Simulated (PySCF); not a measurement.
## C₃H₇ClOSi: one change and its effect

System: C₃H₇ClOSi.
Method of the first run: GIAO PBE0/6-31G* NMR shielding, non-relativistic, gas phase (PySCF 2.14.0).

The geometry comes from this level: PBE0-D3(BJ)/def2-SVP. Text and figures count atoms from 1; the logs count them from 0 in places.

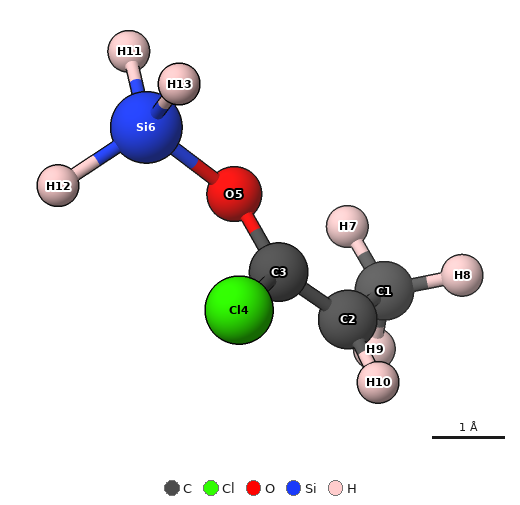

**Figure 1.** The structure (ball-and-stick view, seen at a tilt; atoms are numbered from 1 in the order of the input). Bond lengths as drawn: C–C 1.34 to 1.49 Å, C–Cl 1.75 Å, C–H 1.09 to 1.10 Å, C–O 1.33 Å, H–Si 1.49 Å and O–Si 1.69 Å.

## Input, the first run
```
{"job": {"kind": "nmr", "xc": "PBE0", "basis": "6-31G*", "pop": true}, "charge": 0, "multiplicity": 1}
C     -2.015337    -0.556746    -0.008766
C     -1.254231    -0.831050    -1.261360
C      0.076215    -0.741225    -1.349950
Cl     0.903822    -1.078753    -2.858263
O      0.878627    -0.399366    -0.339694
Si     2.562194    -0.248071    -0.306146
H     -1.341689    -0.276501     0.811927
H     -2.739937     0.261623    -0.154775
H     -2.593744    -1.441069     0.306868
H     -1.793591    -1.121897    -2.164636
H      2.836056     0.158648     1.096663
H      3.220909    -1.549095    -0.607672
H      3.022991     0.805607    -1.252075
```

The first line tells a small driver script what to run in PySCF; the rest is the geometry in Å.

Launched with:
```bash
OMP_NUM_THREADS=1 python <driver script> task.json out
```

Hardware: 1 CPU thread, shared host.

## Output (the first run)
```
coarse grid: 11936 points
cycle   1  E = -942.8838275471  dE =  6.393e-01  |g| = 6.413e-01  |ddm| = 3.364e+00
cycle   2  E = -942.7874129394  dE =  9.641e-02  |g| = 9.496e-01  |ddm| = 1.223e+00
cycle   3  E = -942.9680763669  dE = -1.807e-01  |g| = 6.593e-02  |ddm| = 7.796e-01
cycle   4  E = -942.9691299410  dE = -1.054e-03  |g| = 1.921e-02  |ddm| = 1.011e-01
cycle   5  E = -942.9692231163  dE = -9.318e-05  |g| = 6.616e-03  |ddm| = 2.664e-02
cycle   6  E = -942.9692319313  dE = -8.815e-06  |g| = 2.943e-03  |ddm| = 8.694e-03
final grid: 106112 points
cycle   7  E = -942.9071531783  dE = -9.361e-07  |g| = 1.088e-02  |ddm| = 1.833e-02
cycle   8  E = -942.9071018074  dE =  5.137e-05  |g| = 1.870e-02  |ddm| = 2.497e-02
cycle   9  E = -942.9071786983  dE = -7.689e-05  |g| = 1.599e-03  |ddm| = 1.682e-02
cycle  10  E = -942.9071793480  dE = -6.498e-07  |g| = 2.278e-04  |ddm| = 1.693e-03
cycle  11  E = -942.9071793588  dE = -1.074e-08  |g| = 7.295e-05  |ddm| = 2.893e-04
cycle  12  E = -942.9071793599  dE = -1.156e-09  |g| = 2.290e-05  |ddm| = 7.646e-05
cycle  13  E = -942.9071793600  dE = -1.210e-10  |g| = 6.130e-06  |ddm| = 3.081e-05
converged SCF energy = -942.9071793600

GIAO shielding tensors (ppm)
atom      isotropic    diamagn.    paramagn.     s11        s22        s33       span
  0 C      181.251     250.898     -69.647    167.989    183.199    192.566     24.577
  1 C       97.059     253.531    -156.472     21.047    117.599    152.531    131.484
  2 C       58.172     252.109    -193.937    -20.987     82.941    112.561    133.548
  3 Cl     715.479    1145.584    -430.105    496.606    598.934   1050.895    554.289
  4 O      225.740     399.257    -173.517    162.030    252.674    262.516    100.486
  5 Si     423.773     880.519    -456.746    390.863    398.237    482.220     91.357
  6 H       30.052      32.111      -2.059     25.181     31.495     33.480      8.298
  7 H       30.641      29.890       0.751     26.493     28.241     37.190     10.697
  8 H       30.640      29.302       1.338     26.493     28.239     37.188     10.695
  9 H       27.569      28.616      -1.047     23.499     27.575     31.635      8.136
 10 H       26.988      29.568      -2.581     23.660     25.567     31.736      8.075
 11 H       26.696      27.923      -1.227     23.263     25.289     31.535      8.272
 12 H       26.693      28.400      -1.707     23.258     25.296     31.524      8.267
```

The input of the second run differs as follows (lines with − go, lines with + come):
```diff
-"basis": "6-31G*"
+"basis": "def2-SVP"
```

What does this change do to the results?

The total energy of the second run is 208.4 kcal/mol higher, which measures the change of settings and not a stability. The HOMO goes from −6.34 to −6.46 eV. The LUMO goes from 0.31 to 0.47 eV. The dipole moment goes from 0.81 to 0.62 D. Of all shieldings, the largest change is that of Si6, by +22.5 ppm. The SCF takes 12 iterations against 13. The basis functions go from 106 to 127.

## Output (the second run)
```
coarse grid: 11936 points
cycle   1  E = -942.3780783727  dE =  5.860e-01  |g| = 6.333e-01  |ddm| = 3.700e+00
cycle   2  E = -942.2810755923  dE =  9.700e-02  |g| = 9.446e-01  |ddm| = 1.455e+00
cycle   3  E = -942.4601144469  dE = -1.790e-01  |g| = 6.054e-02  |ddm| = 9.381e-01
cycle   4  E = -942.4609493704  dE = -8.349e-04  |g| = 1.815e-02  |ddm| = 9.993e-02
cycle   5  E = -942.4610280267  dE = -7.866e-05  |g| = 5.673e-03  |ddm| = 2.686e-02
cycle   6  E = -942.4610340653  dE = -6.039e-06  |g| = 2.867e-03  |ddm| = 8.483e-03
final grid: 106112 points
cycle   7  E = -942.5750833954  dE = -1.493e-06  |g| = 1.157e-02  |ddm| = 2.294e-02
cycle   8  E = -942.5750249228  dE =  5.847e-05  |g| = 2.004e-02  |ddm| = 2.893e-02
cycle   9  E = -942.5751114426  dE = -8.652e-05  |g| = 1.613e-03  |ddm| = 1.980e-02
cycle  10  E = -942.5751121082  dE = -6.655e-07  |g| = 2.434e-04  |ddm| = 1.844e-03
cycle  11  E = -942.5751121204  dE = -1.219e-08  |g| = 6.813e-05  |ddm| = 3.074e-04
cycle  12  E = -942.5751121214  dE = -9.989e-10  |g| = 2.351e-05  |ddm| = 7.878e-05
converged SCF energy = -942.5751121214

GIAO shielding tensors (ppm)
atom      isotropic    diamagn.    paramagn.     s11        s22        s33       span
  0 C      181.861     247.911     -66.050    168.737    183.985    192.860     24.123
  1 C       95.153     252.830    -157.677     14.798    115.337    155.325    140.527
  2 C       52.618     254.159    -201.541    -31.787     81.610    108.031    139.819
  3 Cl     732.137    1144.917    -412.780    529.051    612.385   1054.974    525.923
  4 O      229.161     396.785    -167.624    163.975    260.679    262.830     98.855
  5 Si     446.246     879.417    -433.171    415.242    416.465    507.032     91.790
  6 H       29.374      33.161      -3.787     24.406     30.702     33.014      8.608
  7 H       30.000      29.157       0.843     25.618     27.426     36.956     11.338
  8 H       29.999      28.003       1.995     25.618     27.424     36.954     11.336
  9 H       26.957      29.381      -2.424     22.838     26.684     31.349      8.510
 10 H       26.679      29.516      -2.838     23.420     25.181     31.435      8.014
 11 H       26.414      27.958      -1.543     23.059     25.055     31.130      8.071
 12 H       26.411      28.560      -2.149     23.052     25.064     31.117      8.065
```

## The two runs side by side

```csv
quantity,the first run,the second run
outcome,converged,converged
total energy (hartree),−942.907179,−942.575112
HOMO (eV),−6.34,−6.46
LUMO (eV),0.31,0.47
dipole moment (D),0.81,0.62
shielding of C2 (ppm),97.1,95.2
shielding of C3 (ppm),58.2,52.6
shielding of Cl4 (ppm),715.5,732.1
shielding of O5 (ppm),225.7,229.2
shielding of Si6 (ppm),423.8,446.2
shielding of H7 (ppm),30.1,29.4
shielding of H9 (ppm),30.6,30.0
SCF iterations,13,12
basis functions,106,127
wall time (shared host),19 s,20 s
```

Hardware for the timed runs behind this: one thread of Arm Neoverse N1. The machines were shared with other jobs.
